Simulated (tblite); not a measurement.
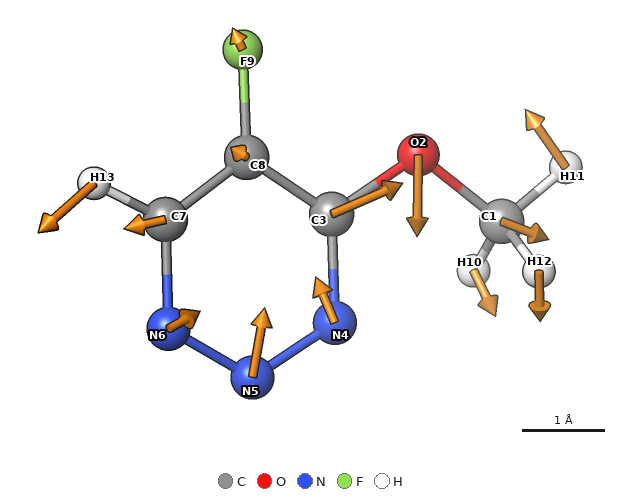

A relaxation of C$_{4}$H$_{4}$FN$_{3}$O. The starting structure is drawn; orange arrows show the displacements, magnified 20 times. The two geometries are superimposed by the best rigid fit.

Style: ball-and-stick. Shown at a tilt.

These are results of GFN2-xTB geometry optimisation, gas phase (tblite), not measurements. 

Question: What happened in the run?

Answer: The largest moves after the best rigid fit, 0.052 Å, are those of O2 and H13. Largest moves by element: O 0.052 Å, H 0.052 Å, C 0.051 Å, N 0.045 Å, F 0.016 Å. Some distances before and after: O2–C3 1.394 → 1.321 Å, C3–C8 1.368 → 1.412 Å, N5–N6 1.310 → 1.277 Å, N4–N5 1.312 → 1.292 Å. Bond angles that change, for instance: N4–C3–C8 122.6° → 118.6°, H10–C1–H11 107.0° → 110.7°, C1–O2–C3 112.9° → 116.6°. The energy falls by 24.2 kJ/mol in 18 geometry steps.

Time and hardware: the GFN2-xTB geometry optimisation behind this (13 atoms in its input) took 0.1 s (wall time) on one thread of Arm Neoverse V1, with a peak memory of 0.18 GiB. The host was shared with other jobs, which can slow a run.
